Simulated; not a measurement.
## SnPt (model cell, started as wurtzite): phonon inputs changed

Aim: a phonon run on SnPt (model cell, started as wurtzite) at the usual settings, then tests of other inputs against it.

Program: an electronic-structure code. Level of theory: DFT LDA, scalar-relativistic, plane waves, PAW. Results are calculated unless marked as measured.

The structure was built from a prototype and need not be the compound's stable phase.

## Step 1: The starting structure

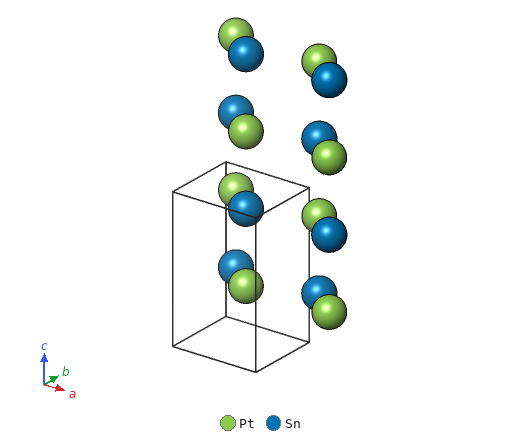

The cell as given, slightly off an axis (platinum green, tin blue). 2×1×2 cells are drawn.

## Step 2: Zone-centre response

The cell comes from relaxations at this level that are not shown. The zone centre comes first: it holds the modes that light can see, as far as symmetry allows. No field response is asked, since the mesh shows no gap.

File input.yaml:

```yaml
crystal:
  lattice:
    - [4.5527016667, 3.0308e-06, 0.0]
    - [-2.2763534581, 3.9427537838, 0.0]
    - [0.0, 0.0, 5.2561365379]
  atoms:
    - { symbol: Pt, position: [0.3333333333, 0.6666666667, -0.0625] }
    - { symbol: Pt, position: [0.6666666667, 0.3333333333, 0.4375] }
    - { symbol: Sn, position: [0.3333333333, 0.6666666667, 0.4375] }
    - { symbol: Sn, position: [0.6666666667, 0.3333333333, 0.9375] }
kpoints:
  mp_grid: { grid: [10, 10, 8] }
hamiltonian:
  xc: lda
scf:
  occupations: { method: methfessel_paxton, width: 0.15 }
output:
  eigenvalues: true
phonons:
  method: dfpt
```

Run with:

```console
> dft run input.yaml --threads 4 --pin off --max-ram 7168MiB --backend cpu --events-out ev --progress --plain --runs-dir out
```

Numbers of over 12 decimals in the logs are rounded to 6 here.

Log:

```text
Engine: dft, aarch64-unknown-linux-gnu
Pseudopotentials: kind: paw
Pseudopotential: Pt, paw, valence charge 18, recommended cutoff 420 eV (normal), Pt.paw
Pseudopotential: Sn, paw, valence charge 14, recommended cutoff 420 eV (normal), Sn.paw
Functional definition: SPW92
  exchange = slater_x
  correlation = pw_c
Crystal: 4 atoms, lattice volume = 94.349 Å³
Basis set: ecut = 420 eV, 1847 PW (Γ), exchange–correlation on 64×64×80 points (8 copies of the dense FFT grid, shifted against one another)
Bands: 39, of which v1, the nominal top of the filled ones, is band 32 counted from 1 (31 counted from 0)
Symmetry: 24 space group operations
k-points: 227 of 800 (irreducible under 2 space group operations, time reversal used)
Non-local potential: Pt, projectors of the file, l = 0: 3, l = 1: 2, l = 2: 2, l = 3: 1
Non-local potential: Sn, projectors of the file, l = 0: 2, l = 1: 2, l = 2: 2, l = 3: 2
PAW form: soft (Blöchl's): semilocal exchange-correlation on the pseudo side does not see the compensation charge
PAW frozen core: Pt, regenerated for the run's functional, and the local potential with it (the file was generated under x = pbe(κ = 0.804, μ = 0.219515), c = pbe(β = 0.066725))
PAW frozen core: Sn, regenerated for the run's functional, and the local potential with it (the file was generated under x = pbe(κ = 0.804, μ = 0.219515), c = pbe(β = 0.066725))
PAW one-centre angular grid: Pt, 590 points (default); XC on 64 Gauss nodes
PAW one-centre angular grid: Sn, 590 points (default); XC on 64 Gauss nodes
Initial density: superposition of atomic densities (neutral atoms: chi_scale 0, normalization atom), corrected by the library's trained network
Initial wavefunctions: pseudopotential atomic-orbital guess
Functional: x = slater, c = lda
SCF iter   1: F=—  HF=-36249.841096 eV  |F-HF|=—  |Δ(HF+E_count)|=         —  Δρ=7.74e-3  dr2=3.84e-2  ethr=1.77e-3  ⟨swp⟩=6.6  Hψ=35369  notcnv=0  defer=15
preconditioner: auto → LDOS  [metal: Δε(μ)=0.019 eV  Ē_g=15.192 eV  σ=0.150 eV  W_gap=0.11  n_scr=22 (ndim 8)  ℏωp=26.5 eV  f_vac=0.091  D(μ)=2.68/eV (n_scr^D=20)  β→1.0]
SCF iter   2: F=—  HF=-36249.834119 eV  |F-HF|=—  |Δ(HF+E_count)|=   6.98e-3  S|Δr|=    0.00e0  Δρ=3.60e-3  dr2=9.18e-3  ethr=5.99e-5  ⟨swp⟩=2.0  Hψ=17114  notcnv=0  defer=185
SCF iter   3: F=—  HF=-36249.828278 eV  |F-HF|=—  |Δ(HF+E_count)|=   5.84e-3  S|Δr|=    0.00e0  Δρ=7.04e-4  dr2=3.09e-4  ethr=1.43e-5  ⟨swp⟩=2.0  Hψ=13780  notcnv=0  defer=185
SCF iter   4: F=—  HF=-36249.828177 eV  |F-HF|=—  |Δ(HF+E_count)|=   1.01e-4  S|Δr|=    0.00e0  Δρ=1.20e-4  dr2=1.43e-5  ethr=4.83e-7  ⟨swp⟩=2.5  Hψ=13199  notcnv=0  defer=185
SCF iter   5: F=—  HF=-36249.828175 eV  |F-HF|=—  |Δ(HF+E_count)|=   2.42e-6  S|Δr|=    0.00e0  Δρ=1.86e-5  dr2=2.19e-7  ethr=2.23e-8  ⟨swp⟩=2.0  Hψ=11600  notcnv=0  defer=185
SCF iter   6: F=—  HF=-36249.828173 eV  |F-HF|=—  |Δ(HF+E_count)|=   2.02e-6  S|Δr|=    0.00e0  Δρ=3.33e-6  dr2=9.37e-9  ethr=3.41e-10  ⟨swp⟩=2.1  Hψ=11851  notcnv=0  defer=185
SCF iter   7: F=—  HF=-36249.828173 eV  |F-HF|=—  |Δ(HF+E_count)|=   1.48e-9  S|Δr|=    0.00e0  Δρ=1.42e-6  dr2=1.75e-9  ethr=1.46e-11  ⟨swp⟩=2.1  Hψ=15193  notcnv=0  defer=185
SCF iter   8: F=—  HF=-36249.828173 eV  |F-HF|=—  |Δ(HF+E_count)|=  3.35e-10  S|Δr|=    0.00e0  Δρ=2.29e-7  dr2=4.59e-11  ethr=2.74e-12  ⟨swp⟩=2.0  Hψ=10994  notcnv=0  defer=185
SCF iter   9: F=-36249.828173 eV  HF=-36249.828173 eV  |F-HF|=2.18e-11  |Δ(HF+E_count)|=  7.28e-12  S|Δr|=    0.00e0  Δρ=1.85e-8  dr2=2.58e-13  ethr=1.00e-12  ⟨swp⟩=10.8  Hψ=44621  notcnv=0
SCF 1 converged in 9 iterations: F = -36249.828173 eV  dr2 = 2.58e-13
  greatest PAW one-centre occupation: 1.000 electrons in one spin orbital (limit 2), on the Pt atom at site 1 (counted from 0), in its partial waves of l = 0
DFPT response loops at Γ: preconditioner auto → Kerker (q_TF=auto, 2.557 Å⁻¹) (partly filled bands, converged f_vac=0.090); β = 1.00, the filter's whole step (`scf.mixing.beta` (0.50) is not read by the response loops under this deck's `scf.mixing.preconditioner`; to damp them name `kerker` or `kerker_dos`, under which they read `scf.mixing.beta`, and type it under 1.00, their step now; both keys bind the ground state too); Broyden in place of MSR1
SCF converged after 9 iterations
Stability not checked: this state was not tested for a lower state beside it, because cold or Methfessel-Paxton smearing, or corrected tetrahedra, fill the levels in a way that the test cannot read (fill_not_monotonic; see scf.lower_state_search)
Free energy (F): -36249.828173 eV
Harris-Foulkes:  -36249.828173 eV  (|F-HF|=2.18e-11)
Internal energy: -36249.825227 eV  (E = F + TS)
E sigma→0 (E₀):  -36249.827436 eV
Entropy (-TS):   -0.002946 eV (-0.736 meV/atom)
Fermi energy:    12.518347 eV
--- Per-component energies (eV) ---
  E_band       = -754.395986
  E_kinetic    = 1661.836341
  E_local      = -6690.011124  (includes V_loc(G=0)·N_el)
  E_nonlocal   = 361.569663
  E_hartree    = 3014.638528
  E_xc         = -1279.109622
  E_vxc        = -803.497436  (∫ρ·V_xc dr)
  E_paw        = -26353.031369  (= ΣΔE_a)
  E_vpaw       = -1313.570851  (= ΣTr[D̂ρ^β])
  E_aug_tail   = 0.000345  (compensation charges beyond the density's cutoff)
  E_ewald      = -6967.495524
  E_core_change = 1.777535  (= ΣΔE_core)
  E_smearing   = -0.002946  (= −TS)
  E_closure    = 0.000000  (closes the sum)
  Σ components = -36249.828173   (vs F -36249.828173, Δ=0.00e0)
--- Band table (eV; the first three rows and the last of 227) ---
  k-point 0: bands = [... 28 lower, 10.0901, 10.0901, 11.9065, 14.1985, 14.1985, 14.6811, 15.7473, 17.7379, ... 3 higher]
  k-point 1: bands = [... 28 lower, 10.1023, 10.1023, 12.7922, 14.3252, 14.3252, 14.6647, 15.4001, 17.7437, ... 3 higher]
  k-point 2: bands = [... 28 lower, 10.1104, 10.1104, 14.3261, 14.6925, 14.6925, 14.7743, 14.9025, 17.4234, ... 3 higher]
  k-point 226: bands = [... 28 lower, 10.1797, 10.2398, 10.9755, 11.3324, 12.4797, 13.8384, 14.5427, 15.3516, ... 3 higher]
--- Phonons (Γ-DFPT): 4 representative perturbations + reference, on 227 of 800 k-points (Σ response iterations 12) ---
  k mesh reduced under 2 symmetry operations, with k and −k counted as one. Each operation leaves every solved perturbation unchanged. A smaller set is not used because it would not reduce the number of displacements times k-points to solve
  ASR residual: 6.735e-5 → 0.000e0 eV/Å²; symmetrization residual: 2.917e-4 eV/Å²
  ASR residual per site (eV/Å²): 5.29e-5 5.29e-5 6.74e-5 6.74e-5
  Γ frequencies (cm⁻¹): -73.59 -32.94 -32.94 0.00 0.00 0.00 168.90 168.90 171.43 180.19 180.19 201.64
  non-analytic LO–TO correction: not included (Born effective charges unavailable; polar crystals: no LO–TO splitting at Γ)
```

Elapsed: 4.1 min, on 4 threads of Arm Neoverse N1, shared host; peak memory 2.5 GiB.

The column dr2 measures how far the density is from self-consistency, as an energy; F and HF (Harris–Foulkes) agree once it is small.

Numbers from this step:

```yaml
volume_per_atom: 23.59 Å³
gap_on_the_k_mesh: 0 eV
sum_rule_residual_before_enforcement: 6.74e-5 eV/Å²
point_group: 6/mmm
highest_optical_mode_at_the_zone_centre_no_lo_to_term: 201.6 cm⁻¹
lowest_optical_zone_centre_mode: -73.59 cm⁻¹
```

Patterns of degenerate modes are one choice out of their space. The modes at Γ (shares of kinetic energy by element, %) (negative means imaginary):

```
mode  frequency (cm⁻¹)  symmetry  Pt %  Sn %
   1             -73.6       B1g    60    40
   2             -32.9       E2g    64    36
   3             -32.9       E2g    64    36
   4               0.0  acoustic    62    38
   5               0.0  acoustic    62    38
   6               0.0  acoustic    62    38
   7             168.9       E1u    38    62
   8             168.9       E1u    38    62
   9             171.4       A2u    38    62
  10             180.2       E2g    36    64
  11             180.2       E2g    36    64
  12             201.6       B1g    40    60
```

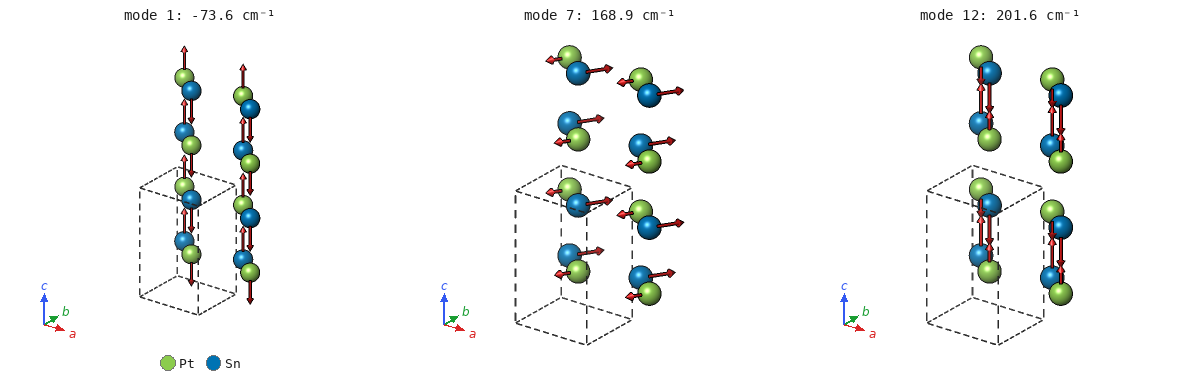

Displacement patterns of modes 1, 7 and 12 at Γ; arrows are exaggerated. 2×1×2 cells are drawn.

Before it was imposed, the acoustic sum rule was missed by 6.7e-5 eV/Å². Small misses are needed for a sound result but don't prove that mesh and cutoff are converged. The lowest optical mode is imaginary, 73.6i cm⁻¹, so the energy falls along it.

## Step 3: Response at finite wavevector

Stability and thermal properties need the whole zone. Linear response on a 2×2×2 q mesh gives force constants as far as a supercell of that size would.

Edit input.yaml of step 2 so:

```diff
@@ -20 +20,9 @@
   method: dfpt
+  qmesh: [2, 2, 2]
+  temperatures: { t_max: 1000, t_step: 50 }
+  qpath:
+    path:
+      - [[0.0, 0.0, 0.0], [0.5, 0.0, 0.0], [0.33333333, 0.33333333, 0.0], [0.0, 0.0, 0.0], [0.0, 0.0, 0.5], [0.5, 0.0, 0.5], [0.33333333, 0.33333333, 0.5], [0.0, 0.0, 0.5]]
+      - [[0.5, 0.0, 0.5], [0.5, 0.0, 0.0]]
+      - [[0.33333333, 0.33333333, 0.5], [0.33333333, 0.33333333, 0.0]]
+    npoints: 10
```

Log:

```text
Warning: phonons: the dynamical matrix that this run interpolates holds no multipole term above the dipole-dipole one, and a site of this crystal is no centre of inversion, so its interpolated transverse optical and acoustic branches and sound speeds can stay off near Gamma, and the density of states and the thermodynamics with them. What a run solves at a wave vector of phonons.qpoints, Gamma apart, where the deck admits one, is free of this, and under fd what a larger phonons.supercell samples
[...]
Crystal: 4 atoms, lattice volume = 94.349 Å³
Basis set: ecut = 420 eV, 1847 PW (Γ), exchange–correlation on 64×64×80 points (8 copies of the dense FFT grid, shifted against one another)
Bands: 39, of which v1, the nominal top of the filled ones, is band 32 counted from 1 (31 counted from 0)
Symmetry: 24 space group operations
k-points: 70 of 800
[...]
SCF iter   1: F=—  HF=-36249.841095 eV  |F-HF|=—  |Δ(HF+E_count)|=         —  Δρ=7.74e-3  dr2=3.83e-2  ethr=1.77e-3  ⟨swp⟩=6.5  Hψ=10823  notcnv=0  defer=4
[...]
SCF iter   9: F=-36249.828173 eV  HF=-36249.828173 eV  |F-HF|=7.28e-12  |Δ(HF+E_count)|=  2.18e-11  S|Δr|=    0.00e0  Δρ=1.94e-8  dr2=3.37e-13  ethr=1.00e-12  ⟨swp⟩=10.8  Hψ=13774  notcnv=0
SCF 1 converged in 9 iterations: F = -36249.828173 eV  dr2 = 3.37e-13
[...]
iter 1 solved again at ethr=3.58e-8 eV; its pass at ethr=3.10e-3 eV (dr2=2.29e-5 eV) is discarded
SCF iter   1: F=—  HF=-36249.828174 eV  |F-HF|=—  |Δ(HF+E_count)|=         —  Δρ=2.81e-7  dr2=4.92e-11  ethr=3.58e-8  ⟨swp⟩=4.0  Hψ=18829  notcnv=0
eigensolver tolerance schedule: the retry pair's looser diagonalisation over-reported the residual by 465653.99 of it (diagonalisation noise at an unbounded share of the residual, at the tolerance the schedule requests for it); recorded, not acted on — ethr = c·dr2/N_el stays at c = 1.0e-1
[...]
SCF iter   2: F=—  HF=-36249.828173 eV  |F-HF|=—  |Δ(HF+E_count)|=   1.78e-6  S|Δr|=    0.00e0  Δρ=3.58e-7  dr2=8.15e-11  ethr=1.00e-12  ⟨swp⟩=3.7  Hψ=7066  notcnv=0
[...]
SCF iter   4: F=-36249.828173 eV  HF=-36249.828173 eV  |F-HF|=1.46e-11  |Δ(HF+E_count)|=  1.46e-11  S|Δr|=    0.00e0  Δρ=9.58e-8  dr2=5.37e-12  ethr=1.00e-12  ⟨swp⟩=4.4  Hψ=7109  notcnv=0
SCF 2 converged in 4 iterations: F = -36249.828173 eV  dr2 = 5.37e-12
phonons: the bands overlap, so this run is a metal and interpolates without the dipole-dipole term. If the crystal is really an insulator or semiconductor, its LO-TO splitting is missing
NSCF: frozen V_eff on 70 k-points
WARN: eigensolver did not converge (k=27): 1 band(s) unlocked after 20 sweeps at ethr=2.15e-12 eV (storage-precision floor; scheduled 1.00e-12 eV) (lowest unlocked band 38, counted from 0; max residual 4.34e-6 eV among the unlocked bands, 4.34e-6 eV over every band; other slots of this pass that fall short are told together in one closing line; warning suppressed until the next SCF loop or pass starts)
WARN: eigensolver did not converge in 2 slots of this pass, the one above among them; of largest residual over every band (k=28): 1 band(s) unlocked (lowest unlocked band 38, counted from 0; max residual 1.06e-5 eV among the unlocked bands, 1.06e-5 eV over every band); of lowest unlocked band (k=27): band 38
[...]
DFPT response loops at q = (0, 0, 0) (fractional): preconditioner auto → Kerker (q_TF=auto, 2.557 Å⁻¹) (partly filled bands, converged f_vac=0.090); β = 1.00, the filter's whole step (`scf.mixing.beta` (0.50) is not read by the response loops under this deck's `scf.mixing.preconditioner`; to damp them name `kerker` or `kerker_dos`, under which they read `scf.mixing.beta`, and type it under 1.00, their step now; both keys bind the ground state too); Broyden in place of MSR1
[...]
SCF converged after 9 iterations
[...]
Free energy (F): -36249.828173 eV
[...]
Internal energy: -36249.825227 eV  (E = F + TS)
E sigma→0 (E₀):  -36249.827436 eV
Entropy (-TS):   -0.002946 eV (-0.736 meV/atom)
Fermi energy:    12.518347 eV
[...]
--- Band table (eV; the first three rows and the last of 70) ---
  k-point 0: bands = [... 28 lower, 10.0901, 10.0901, 11.9065, 14.1985, 14.1985, 14.6811, 15.7473, 17.7379, ... 3 higher]
  k-point 1: bands = [... 28 lower, 10.1023, 10.1023, 12.7922, 14.3252, 14.3252, 14.6647, 15.4001, 17.7437, ... 3 higher]
  k-point 2: bands = [... 28 lower, 10.1104, 10.1104, 14.3261, 14.6925, 14.6925, 14.7743, 14.9025, 17.4234, ... 3 higher]
  k-point 69: bands = [... 28 lower, 10.4071, 10.4071, 10.6546, 10.6546, 12.2586, 12.2586, 18.6018, 18.6018, ... 3 higher]
--- Phonons (Γ-DFPT): 4 representative perturbations + reference (Σ response iterations 12) ---
  ASR residual: 5.375e-5 → 0.000e0 eV/Å²; symmetrization residual: 1.316e-4 eV/Å²
  ASR residual per site (eV/Å²): 2.95e-5 2.95e-5 5.38e-5 5.38e-5
[...]
--- Phonons (arbitrary-q DFPT): 4 irreducible q on the 2×2×2 mesh ---
  q = [0.0000, 0.0000, 0.0000] (star 1, of the zone-centre solve; hermiticity 2.55e-5, symmetrization 4.35e-7): -73.59 -32.93 -32.93 -0.00 -0.00 -0.00 168.90 168.90 171.43 180.19 180.19 201.64
  q = [0.0000, 0.0000, -0.5000] (star 1, 4 solved perturbations in 660 linear systems a pass and spin channel, the states on 260 of 800 k-point pairs; hermiticity 1.53e-5, symmetrization 6.91e-7): -15.76 -15.76 -15.76 -15.76 108.17 108.17 172.43 172.43 175.55 175.55 175.55 175.55
[...]
sum rule: each row above includes the acoustic sum rule's correction from the zone centre's row sums; it moved no ω² by more than (0.35 cm⁻¹)²
  mesh force constants: q→R imaginary residual 3.50e-17; ASR residual 5.375e-5 → 0.000e0 eV/Å²; symmetrization residual 1.066e-14 eV/Å²
  interpolated dispersion: 93 rows × 12 modes
  density of states and harmonic sums: on the 16×16×12 q-mesh, interpolated from the force constants of a 2×2×2 supercell (no non-analytic term)
  largest difference from the sums on the solved wave vectors: F 3.19e-1 eV, S 4.17e-4 and C_V 9.96e-5 eV/K
  zero-point energy: 0.080680 eV/cell   skipped modes (ω ≤ 0): 291, of them read as no rigid motion or as one in doubt: 288 (1.240e0 modes/cell left out, lowest -73.59 cm⁻¹)   left out of the sums: 1.03e-1 of the cell's modes: C_V's classical limit lies that fraction below 3 k_B per atom; for a crystal, a wire or a layer, F and S can be off by more, and a phonons.interpolated_qmesh denser along its periods is the remedy for the sampling
```

Run time: 15 min. Hardware: 4 threads; peak memory 2.4 GiB.

This step gave:

* sum-rule residual before enforcement: 5.38e-5 eV/Å²
* lowest frequency on the path: -73.59 cm⁻¹
* highest frequency on the path or at a solved wavevector: 201.6 cm⁻¹
* lowest mode on the q mesh (acoustic modes at Γ apart): -73.59 cm⁻¹

Frequencies (cm⁻¹) solved at each irreducible wavevector; negative means imaginary. Frequencies by wavevector, by row:

```
q in reciprocal lattice units  star  mode 1  mode 2  mode 3  mode 4  mode 10  mode 11  mode 12
                        0 0 0     1   -73.6   -32.9   -32.9       0    180.2    180.2    201.6
                     0 0 -0.5     1   -15.8   -15.8   -15.8   -15.8    175.6    175.6    175.6
                     0 -0.5 0     3   -52.9   -38.4     -20    20.5    173.4    182.8    191.1
                  0 -0.5 -0.5     3    17.9    17.9    93.3    93.3    165.6    178.2    178.2
```

Symmetry leaves 4 wavevectors to solve. The lowest mode among them, the acoustic zeros apart, lies at Γ and is imaginary, 73.6i cm⁻¹, so the energy falls along it.

[end of part 1 of 2]

[Logs are printed without paths, hosts, clocks, repeated set-up lines and the standing remarks that a program may print on its own settings, such as how far it seeks lower states.]

[Hosts, paths, dates, database ids (printed as entryN), source tags and the programs' standing remarks are cut or masked in the printed files.]
